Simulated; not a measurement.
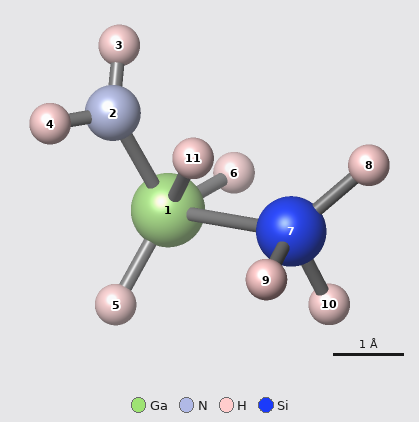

The input geometry (ball-and-stick view, seen at a tilt; atoms are numbered from 1 in the order of the input). Sticks mark near contacts. Bond lengths as drawn: Ga–H 1.56 to 1.91 Å, Ga–N 1.95 Å, Ga–Si 2.76 Å, H–N 1.02 Å and H–Si 1.50 to 1.51 Å.

**Molecular dynamics, with input and output: GaSiNH8 (part 1 of 4)**

- system: GaSiNH8
- method: RKS PBE0-D4/def2-SVP

It belongs to a series of runs on one base structure; here: dynamics from the highest image of the converged band. Figures and captions count atoms from 1; the log counts them from 0 in places.

### Input file
```yaml
crystal:
  periodic: [false, false, false]
  atoms:
    - { symbol: Ga, position_ang: [0.296955, 0.243539, 0.232552] }
    - { symbol: "N", position_ang: [-0.14575, -0.331672, 2.047152] }
    - { symbol: H, position_ang: [-0.9628, -0.915098, 2.213475] }
    - { symbol: H, position_ang: [0.598739, -0.58194, 2.694288] }
    - { symbol: H, position_ang: [1.823377, 0.479736, 0.001459] }
    - { symbol: H, position_ang: [-0.824164, -0.057321, -0.812137] }
    - { symbol: Si, position_ang: [-0.469708, 2.752068, 1.084069] }
    - { symbol: H, position_ang: [-1.900457, 3.154065, 1.272548] }
    - { symbol: H, position_ang: [0.390889, 3.610192, 1.95994] }
    - { symbol: H, position_ang: [-0.112063, 3.096223, -0.337297] }
    - { symbol: H, position_ang: [-0.363418, 1.099909, 1.802853] }
basis:
  gaussian: { orbitals: def2-SVP }
hamiltonian:
  xc: pbe0
  dispersion: d4
md:
  timestep: 0.5
  n_steps: 200
  ensemble: nve
  temperature: 300.0
  initial_velocities: maxwell_boltzmann
  seed: 4645
```

Machine: 2 threads of Arm Neoverse V1, 24 GiB of memory available, shared host.

Run as:
```bash
dft run input.yaml --threads 2 --pin off --max-ram 3072MiB --backend cpu --events-out ev --progress --plain --runs-dir out
```

### Output
```
Engine: dft, aarch64-unknown-linux-gnu
Functional definition: PBE0
  parameter a = 0.25
  parameter kappa = 0.804
  parameter beta = 0.06672455060314922
  exchange = (1 - a)*pbe_x(kappa = kappa, mu = beta*pi^2/3) + a*exact_x
  correlation = pbe_c(beta = beta)
1113 factors; integrals over basis functions are off by at most 3.8e-4 eV
mean field evaluation 1: about -61846.5977 eV, gradient 5.3e1 eV
mean field evaluation 2: about -61835.4665 eV, gradient 8.4e1 eV
mean field evaluation 4: about -61851.8265 eV, gradient 3.9e0 eV
mean field evaluation 8: about -61851.8592 eV, gradient 2.3e-2 eV
mean field -61851.85917305 eV, -2273.0138999135 hartree, gradient 5.6e-5 eV, S^2 0.000000; 0 other end points of the search recorded, 0 dependent functions left out
the calculation of the forces begins
reference -61851.85920507 eV, -2273.0139010904 hartree; 30, 30 occupied and 74, 74 virtual orbitals, 1113 factors
md step     0: t =     0.00 fs  T =   300.0 K  F+E_penalty+E_count = -61852.04293109 eV  E_kin = 0.349002 eV  conserved = -61851.69392909 eV  (24 SCF iters)
these checks for a lower state are left out or cut short: starts, cluster_reference, orbital_swaps, neighbouring_geometries, increment
1113 factors; integrals over basis functions are off by at most 3.8e-4 eV
mean field evaluation 16: about -61851.8403 eV, gradient 9.1e-1 eV
mean field -61851.85094972 eV, -2273.0135977119 hartree, gradient 4.3e-5 eV, S^2 0.000000; 0 other end points of the search recorded, 0 dependent functions left out
the calculation of the forces begins
reference -61851.85098172 eV, -2273.0135988880 hartree; 30, 30 occupied and 74, 74 virtual orbitals, 1113 factors
md step     1: t =     0.50 fs  T =   293.0 K  F+E_penalty+E_count = -61852.03481179 eV  E_kin = 0.340899 eV  conserved = -61851.69391308 eV  (26 SCF iters)
[... from here on the SCF iterations and repeated set-up lines of each step are left out, up to the last step ...]
md step     2: t =     1.00 fs  T =   273.2 K  F+E_penalty+E_count = -61852.01156875 eV  E_kin = 0.317875 eV  conserved = -61851.69369330 eV  (26 SCF iters)
md step     3: t =     1.50 fs  T =   243.9 K  F+E_penalty+E_count = -61851.97699303 eV  E_kin = 0.283691 eV  conserved = -61851.69330242 eV  (26 SCF iters)
md step     4: t =     2.00 fs  T =   210.3 K  F+E_penalty+E_count = -61851.93748506 eV  E_kin = 0.244657 eV  conserved = -61851.69282757 eV  (26 SCF iters)
md step     5: t =     2.50 fs  T =   179.0 K  F+E_penalty+E_count = -61851.90065173 eV  E_kin = 0.208258 eV  conserved = -61851.69239352 eV  (24 SCF iters)
md step     6: t =     3.00 fs  T =   155.8 K  F+E_penalty+E_count = -61851.87336941 eV  E_kin = 0.181249 eV  conserved = -61851.69212085 eV  (23 SCF iters)
md step     7: t =     3.50 fs  T =   144.3 K  F+E_penalty+E_count = -61851.85993821 eV  E_kin = 0.167858 eV  conserved = -61851.69208039 eV  (23 SCF iters)
md step     8: t =     4.00 fs  T =   145.1 K  F+E_penalty+E_count = -61851.86101665 eV  E_kin = 0.168753 eV  conserved = -61851.69226373 eV  (24 SCF iters)
md step     9: t =     4.50 fs  T =   155.7 K  F+E_penalty+E_count = -61851.87375520 eV  E_kin = 0.181165 eV  conserved = -61851.69259064 eV  (24 SCF iters)
md step    10: t =     5.00 fs  T =   172.0 K  F+E_penalty+E_count = -61851.89301176 eV  E_kin = 0.200063 eV  conserved = -61851.69294856 eV  (25 SCF iters)
md step    11: t =     5.50 fs  T =   189.0 K  F+E_penalty+E_count = -61851.91305638 eV  E_kin = 0.219814 eV  conserved = -61851.69324271 eV  (26 SCF iters)
md step    12: t =     6.00 fs  T =   202.5 K  F+E_penalty+E_count = -61851.92903606 eV  E_kin = 0.235610 eV  conserved = -61851.69342568 eV  (27 SCF iters)
md step    13: t =     6.50 fs  T =   210.0 K  F+E_penalty+E_count = -61851.93774459 eV  E_kin = 0.244246 eV  conserved = -61851.69349862 eV  (26 SCF iters)
md step    14: t =     7.00 fs  T =   209.9 K  F+E_penalty+E_count = -61851.93767131 eV  E_kin = 0.244182 eV  conserved = -61851.69348907 eV  (27 SCF iters)
md step    15: t =     7.50 fs  T =   202.2 K  F+E_penalty+E_count = -61851.92863084 eV  E_kin = 0.235203 eV  conserved = -61851.69342798 eV  (25 SCF iters)
md step    16: t =     8.00 fs  T =   187.4 K  F+E_penalty+E_count = -61851.91133532 eV  E_kin = 0.218005 eV  conserved = -61851.69333077 eV  (25 SCF iters)
md step    17: t =     8.50 fs  T =   166.7 K  F+E_penalty+E_count = -61851.88716529 eV  E_kin = 0.193968 eV  conserved = -61851.69319730 eV  (24 SCF iters)
md step    18: t =     9.00 fs  T =   142.0 K  F+E_penalty+E_count = -61851.85817368 eV  E_kin = 0.165155 eV  conserved = -61851.69301819 eV  (25 SCF iters)
md step    19: t =     9.50 fs  T =   115.5 K  F+E_penalty+E_count = -61851.82719924 eV  E_kin = 0.134407 eV  conserved = -61851.69279200 eV  (26 SCF iters)
md step    20: t =    10.00 fs  T =    90.5 K  F+E_penalty+E_count = -61851.79785226 eV  E_kin = 0.105314 eV  conserved = -61851.69253797 eV  (24 SCF iters)
md step    21: t =    10.50 fs  T =    70.4 K  F+E_penalty+E_count = -61851.77417330 eV  E_kin = 0.081873 eV  conserved = -61851.69230074 eV  (24 SCF iters)
md step    22: t =    11.00 fs  T =    58.3 K  F+E_penalty+E_count = -61851.75991051 eV  E_kin = 0.067771 eV  conserved = -61851.69213969 eV  (23 SCF iters)
md step    23: t =    11.50 fs  T =    56.3 K  F+E_penalty+E_count = -61851.75759379 eV  E_kin = 0.065489 eV  conserved = -61851.69210437 eV  (23 SCF iters)
md step    24: t =    12.00 fs  T =    64.9 K  F+E_penalty+E_count = -61851.76777050 eV  E_kin = 0.075559 eV  conserved = -61851.69221174 eV  (22 SCF iters)
md step    25: t =    12.50 fs  T =    82.8 K  F+E_penalty+E_count = -61851.78874984 eV  E_kin = 0.096312 eV  conserved = -61851.69243824 eV  (24 SCF iters)
md step    26: t =    13.00 fs  T =   106.8 K  F+E_penalty+E_count = -61851.81697277 eV  E_kin = 0.124241 eV  conserved = -61851.69273211 eV  (24 SCF iters)
md step    27: t =    13.50 fs  T =   133.1 K  F+E_penalty+E_count = -61851.84782409 eV  E_kin = 0.154788 eV  conserved = -61851.69303589 eV  (24 SCF iters)
md step    28: t =    14.00 fs  T =   157.5 K  F+E_penalty+E_count = -61851.87654577 eV  E_kin = 0.183242 eV  conserved = -61851.69330422 eV  (26 SCF iters)
md step    29: t =    14.50 fs  T =   176.6 K  F+E_penalty+E_count = -61851.89897543 eV  E_kin = 0.205467 eV  conserved = -61851.69350857 eV  (25 SCF iters)
md step    30: t =    15.00 fs  T =   187.7 K  F+E_penalty+E_count = -61851.91202458 eV  E_kin = 0.218395 eV  conserved = -61851.69362943 eV  (26 SCF iters)
md step    31: t =    15.50 fs  T =   189.4 K  F+E_penalty+E_count = -61851.91398737 eV  E_kin = 0.220336 eV  conserved = -61851.69365130 eV  (26 SCF iters)
md step    32: t =    16.00 fs  T =   181.6 K  F+E_penalty+E_count = -61851.90478862 eV  E_kin = 0.211232 eV  conserved = -61851.69355632 eV  (26 SCF iters)
md step    33: t =    16.50 fs  T =   165.8 K  F+E_penalty+E_count = -61851.88621189 eV  E_kin = 0.192875 eV  conserved = -61851.69333677 eV  (26 SCF iters)
md step    34: t =    17.00 fs  T =   145.2 K  F+E_penalty+E_count = -61851.86195946 eV  E_kin = 0.168948 eV  conserved = -61851.69301191 eV  (26 SCF iters)
md step    35: t =    17.50 fs  T =   124.4 K  F+E_penalty+E_count = -61851.83730217 eV  E_kin = 0.144663 eV  conserved = -61851.69263945 eV  (27 SCF iters)
md step    36: t =    18.00 fs  T =   108.2 K  F+E_penalty+E_count = -61851.81815654 eV  E_kin = 0.125847 eV  conserved = -61851.69230997 eV  (24 SCF iters)
md step    37: t =    18.50 fs  T =   101.1 K  F+E_penalty+E_count = -61851.80970731 eV  E_kin = 0.117594 eV  conserved = -61851.69211364 eV  (24 SCF iters)
md step    38: t =    19.00 fs  T =   105.7 K  F+E_penalty+E_count = -61851.81504533 eV  E_kin = 0.122944 eV  conserved = -61851.69210125 eV  (24 SCF iters)
md step    39: t =    19.50 fs  T =   122.2 K  F+E_penalty+E_count = -61851.83439052 eV  E_kin = 0.142127 eV  conserved = -61851.69226356 eV  (24 SCF iters)
md step    40: t =    20.00 fs  T =   148.4 K  F+E_penalty+E_count = -61851.86521252 eV  E_kin = 0.172673 eV  conserved = -61851.69253907 eV  (26 SCF iters)
md step    41: t =    20.50 fs  T =   180.8 K  F+E_penalty+E_count = -61851.90313437 eV  E_kin = 0.210290 eV  conserved = -61851.69284436 eV  (25 SCF iters)
md step    42: t =    21.00 fs  T =   215.0 K  F+E_penalty+E_count = -61851.94320595 eV  E_kin = 0.250105 eV  conserved = -61851.69310071 eV  (26 SCF iters)
md step    43: t =    21.50 fs  T =   247.5 K  F+E_penalty+E_count = -61851.98114712 eV  E_kin = 0.287898 eV  conserved = -61851.69324957 eV  (26 SCF iters)
md step    44: t =    22.00 fs  T =   276.0 K  F+E_penalty+E_count = -61852.01431577 eV  E_kin = 0.321057 eV  conserved = -61851.69325838 eV  (26 SCF iters)
md step    45: t =    22.50 fs  T =   300.1 K  F+E_penalty+E_count = -61852.04228464 eV  E_kin = 0.349161 eV  conserved = -61851.69312378 eV  (26 SCF iters)
md step    46: t =    23.00 fs  T =   321.6 K  F+E_penalty+E_count = -61852.06695982 eV  E_kin = 0.374087 eV  conserved = -61851.69287322 eV  (25 SCF iters)
md step    47: t =    23.50 fs  T =   343.5 K  F+E_penalty+E_count = -61852.09220319 eV  E_kin = 0.399636 eV  conserved = -61851.69256729 eV  (25 SCF iters)
md step    48: t =    24.00 fs  T =   370.2 K  F+E_penalty+E_count = -61852.12294121 eV  E_kin = 0.430637 eV  conserved = -61851.69230403 eV  (25 SCF iters)
md step    49: t =    24.50 fs  T =   405.3 K  F+E_penalty+E_count = -61852.16372672 eV  E_kin = 0.471501 eV  conserved = -61851.69222551 eV  (26 SCF iters, 3 dispersion substeps)
md step    50: t =    25.00 fs  T =   450.6 K  F+E_penalty+E_count = -61852.21669645 eV  E_kin = 0.524183 eV  conserved = -61851.69251311 eV  (25 SCF iters, 3 dispersion substeps)
md step    51: t =    25.50 fs  T =   503.4 K  F+E_penalty+E_count = -61852.27899558 eV  E_kin = 0.585646 eV  conserved = -61851.69334916 eV  (25 SCF iters, 3 dispersion substeps)
md step    52: t =    26.00 fs  T =   555.1 K  F+E_penalty+E_count = -61852.34049442 eV  E_kin = 0.645749 eV  conserved = -61851.69474561 eV  (25 SCF iters, 3 dispersion substeps)
md step    53: t =    26.50 fs  T =   591.6 K  F+E_penalty+E_count = -61852.38438660 eV  E_kin = 0.688183 eV  conserved = -61851.69620361 eV  (25 SCF iters, 3 dispersion substeps)
md step    54: t =    27.00 fs  T =   600.7 K  F+E_penalty+E_count = -61852.39526294 eV  E_kin = 0.698794 eV  conserved = -61851.69646901 eV  (25 SCF iters, 3 dispersion substeps)
md step    55: t =    27.50 fs  T =   586.7 K  F+E_penalty+E_count = -61852.37682965 eV  E_kin = 0.682550 eV  conserved = -61851.69427916 eV  (25 SCF iters, 3 dispersion substeps)
md step    56: t =    28.00 fs  T =   581.4 K  F+E_penalty+E_count = -61852.36693111 eV  E_kin = 0.676358 eV  conserved = -61851.69057302 eV  (25 SCF iters, 3 dispersion substeps)
md step    57: t =    28.50 fs  T =   628.7 K  F+E_penalty+E_count = -61852.42052860 eV  E_kin = 0.731364 eV  conserved = -61851.68916453 eV  (25 SCF iters, 3 dispersion substeps)
md step    58: t =    29.00 fs  T =   743.2 K  F+E_penalty+E_count = -61852.55681362 eV  E_kin = 0.864550 eV  conserved = -61851.69226349 eV  (25 SCF iters, 3 dispersion substeps)
md step    59: t =    29.50 fs  T =   888.5 K  F+E_penalty+E_count = -61852.73070264 eV  E_kin = 1.033677 eV  conserved = -61851.69702603 eV  (25 SCF iters, 3 dispersion substeps)
md step    60: t =    30.00 fs  T =  1007.2 K  F+E_penalty+E_count = -61852.87132874 eV  E_kin = 1.171688 eV  conserved = -61851.69964027 eV  (25 SCF iters, 3 dispersion substeps)
md step    61: t =    30.50 fs  T =  1062.9 K  F+E_penalty+E_count = -61852.93596143 eV  E_kin = 1.236566 eV  conserved = -61851.69939533 eV  (26 SCF iters, 3 dispersion substeps)
md step    62: t =    31.00 fs  T =  1053.9 K  F+E_penalty+E_count = -61852.92370551 eV  E_kin = 1.226090 eV  conserved = -61851.69761523 eV  (25 SCF iters, 3 dispersion substeps)
md step    63: t =    31.50 fs  T =   999.8 K  F+E_penalty+E_count = -61852.85866865 eV  E_kin = 1.163133 eV  conserved = -61851.69553556 eV  (26 SCF iters, 3 dispersion substeps)
md step    64: t =    32.00 fs  T =   926.6 K  F+E_penalty+E_count = -61852.77169137 eV  E_kin = 1.077990 eV  conserved = -61851.69370120 eV  (25 SCF iters, 3 dispersion substeps)
md step    65: t =    32.50 fs  T =   858.7 K  F+E_penalty+E_count = -61852.69118369 eV  E_kin = 0.998941 eV  conserved = -61851.69224227 eV  (25 SCF iters, 3 dispersion substeps)
md step    66: t =    33.00 fs  T =   815.8 K  F+E_penalty+E_count = -61852.64025692 eV  E_kin = 0.949066 eV  conserved = -61851.69119087 eV  (25 SCF iters, 3 dispersion substeps)
md step    67: t =    33.50 fs  T =   812.4 K  F+E_penalty+E_count = -61852.63570347 eV  E_kin = 0.945086 eV  conserved = -61851.69061787 eV  (26 SCF iters, 3 dispersion substeps)
md step    68: t =    34.00 fs  T =   856.2 K  F+E_penalty+E_count = -61852.68666900 eV  E_kin = 0.996024 eV  conserved = -61851.69064471 eV  (25 SCF iters, 3 dispersion substeps)
md step    69: t =    34.50 fs  T =   946.7 K  F+E_penalty+E_count = -61852.79274213 eV  E_kin = 1.101337 eV  conserved = -61851.69140511 eV  (25 SCF iters, 3 dispersion substeps)
md step    70: t =    35.00 fs  T =  1073.6 K  F+E_penalty+E_count = -61852.94198929 eV  E_kin = 1.248989 eV  conserved = -61851.69300053 eV  (25 SCF iters, 3 dispersion substeps)
md step    71: t =    35.50 fs  T =  1215.7 K  F+E_penalty+E_count = -61853.10970562 eV  E_kin = 1.414281 eV  conserved = -61851.69542431 eV  (25 SCF iters, 3 dispersion substeps)
md step    72: t =    36.00 fs  T =  1341.8 K  F+E_penalty+E_count = -61853.25927149 eV  E_kin = 1.560922 eV  conserved = -61851.69834989 eV  (25 SCF iters, 3 dispersion substeps)
md step    73: t =    36.50 fs  T =  1416.3 K  F+E_penalty+E_count = -61853.34841474 eV  E_kin = 1.647676 eV  conserved = -61851.70073842 eV  (24 SCF iters, 3 dispersion substeps)
md step    74: t =    37.00 fs  T =  1414.5 K  F+E_penalty+E_count = -61853.34622915 eV  E_kin = 1.645577 eV  conserved = -61851.70065198 eV  (24 SCF iters, 3 dispersion substeps)
md step    75: t =    37.50 fs  T =  1345.2 K  F+E_penalty+E_count = -61853.26146433 eV  E_kin = 1.564881 eV  conserved = -61851.69658335 eV  (24 SCF iters, 3 dispersion substeps)
md step    76: t =    38.00 fs  T =  1263.2 K  F+E_penalty+E_count = -61853.16016367 eV  E_kin = 1.469496 eV  conserved = -61851.69066758 eV  (25 SCF iters, 3 dispersion substeps)
md step    77: t =    38.50 fs  T =  1239.1 K  F+E_penalty+E_count = -61853.13014819 eV  E_kin = 1.441479 eV  conserved = -61851.68866922 eV  (25 SCF iters, 3 dispersion substeps)
md step    78: t =    39.00 fs  T =  1296.2 K  F+E_penalty+E_count = -61853.20052487 eV  E_kin = 1.507879 eV  conserved = -61851.69264538 eV  (25 SCF iters, 3 dispersion substeps)
md step    79: t =    39.50 fs  T =  1389.0 K  F+E_penalty+E_count = -61853.31379169 eV  E_kin = 1.615927 eV  conserved = -61851.69786516 eV  (25 SCF iters, 3 dispersion substeps)
md step    80: t =    40.00 fs  T =  1452.4 K  F+E_penalty+E_count = -61853.38954275 eV  E_kin = 1.689602 eV  conserved = -61851.69994078 eV  (25 SCF iters, 3 dispersion substeps)
md step    81: t =    40.50 fs  T =  1453.0 K  F+E_penalty+E_count = -61853.38923527 eV  E_kin = 1.690381 eV  conserved = -61851.69885434 eV  (25 SCF iters, 3 dispersion substeps)
md step    82: t =    41.00 fs  T =  1397.5 K  F+E_penalty+E_count = -61853.32224756 eV  E_kin = 1.625773 eV  conserved = -61851.69647442 eV  (25 SCF iters, 3 dispersion substeps)
md step    83: t =    41.50 fs  T =  1312.4 K  F+E_penalty+E_count = -61853.22088752 eV  E_kin = 1.526719 eV  conserved = -61851.69416880 eV  (25 SCF iters, 3 dispersion substeps)
md step    84: t =    42.00 fs  T =  1226.4 K  F+E_penalty+E_count = -61853.11923101 eV  E_kin = 1.426773 eV  conserved = -61851.69245753 eV  (25 SCF iters, 3 dispersion substeps)
md step    85: t =    42.50 fs  T =  1162.5 K  F+E_penalty+E_count = -61853.04377606 eV  E_kin = 1.352370 eV  conserved = -61851.69140562 eV  (25 SCF iters, 3 dispersion substeps)
md step    86: t =    43.00 fs  T =  1135.0 K  F+E_penalty+E_count = -61853.01134581 eV  E_kin = 1.320401 eV  conserved = -61851.69094516 eV  (25 SCF iters, 3 dispersion substeps)
md step    87: t =    43.50 fs  T =  1150.6 K  F+E_penalty+E_count = -61853.02950741 eV  E_kin = 1.338482 eV  conserved = -61851.69102574 eV  (25 SCF iters, 3 dispersion substeps)
md step    88: t =    44.00 fs  T =  1208.1 K  F+E_penalty+E_count = -61853.09708174 eV  E_kin = 1.405414 eV  conserved = -61851.69166790 eV  (25 SCF iters, 3 dispersion substeps)
md step    89: t =    44.50 fs  T =  1298.7 K  F+E_penalty+E_count = -61853.20383348 eV  E_kin = 1.510868 eV  conserved = -61851.69296533 eV  (25 SCF iters, 3 dispersion substeps)
md step    90: t =    45.00 fs  T =  1404.9 K  F+E_penalty+E_count = -61853.32935885 eV  E_kin = 1.634344 eV  conserved = -61851.69501457 eV  (25 SCF iters, 3 dispersion substeps)
md step    91: t =    45.50 fs  T =  1499.8 K  F+E_penalty+E_count = -61853.44241747 eV  E_kin = 1.744726 eV  conserved = -61851.69769195 eV  (25 SCF iters, 3 dispersion substeps)
md step    92: t =    46.00 fs  T =  1550.7 K  F+E_penalty+E_count = -61853.50424023 eV  E_kin = 1.804026 eV  conserved = -61851.70021385 eV  (25 SCF iters, 3 dispersion substeps)
md step    93: t =    46.50 fs  T =  1531.2 K  F+E_penalty+E_count = -61853.48203194 eV  E_kin = 1.781262 eV  conserved = -61851.70077018 eV  (25 SCF iters, 3 dispersion substeps)
md step    94: t =    47.00 fs  T =  1442.9 K  F+E_penalty+E_count = -61853.37605364 eV  E_kin = 1.678593 eV  conserved = -61851.69746056 eV  (25 SCF iters, 3 dispersion substeps)
md step    95: t =    47.50 fs  T =  1334.0 K  F+E_penalty+E_count = -61853.24339245 eV  E_kin = 1.551875 eV  conserved = -61851.69151793 eV  (25 SCF iters, 3 dispersion substeps)
md step    96: t =    48.00 fs  T =  1276.9 K  F+E_penalty+E_count = -61853.17408455 eV  E_kin = 1.485517 eV  conserved = -61851.68856776 eV  (25 SCF iters, 3 dispersion substeps)
md step    97: t =    48.50 fs  T =  1305.8 K  F+E_penalty+E_count = -61853.21096291 eV  E_kin = 1.519095 eV  conserved = -61851.69186804 eV  (25 SCF iters, 3 dispersion substeps)
md step    98: t =    49.00 fs  T =  1382.8 K  F+E_penalty+E_count = -61853.30590087 eV  E_kin = 1.608666 eV  conserved = -61851.69723466 eV  (25 SCF iters, 3 dispersion substeps)
md step    99: t =    49.50 fs  T =  1441.1 K  F+E_penalty+E_count = -61853.37615328 eV  E_kin = 1.676492 eV  conserved = -61851.69966146 eV  (25 SCF iters, 3 dispersion substeps)
md step   100: t =    50.00 fs  T =  1442.6 K  F+E_penalty+E_count = -61853.37706759 eV  E_kin = 1.678282 eV  conserved = -61851.69878522 eV  (25 SCF iters, 3 dispersion substeps)
md step   101: t =    50.50 fs  T =  1389.9 K  F+E_penalty+E_count = -61853.31360527 eV  E_kin = 1.616984 eV  conserved = -61851.69662150 eV  (25 SCF iters, 3 dispersion substeps)
md step   102: t =    51.00 fs  T =  1306.0 K  F+E_penalty+E_count = -61853.21391879 eV  E_kin = 1.519270 eV  conserved = -61851.69464860 eV  (25 SCF iters, 3 dispersion substeps)
```
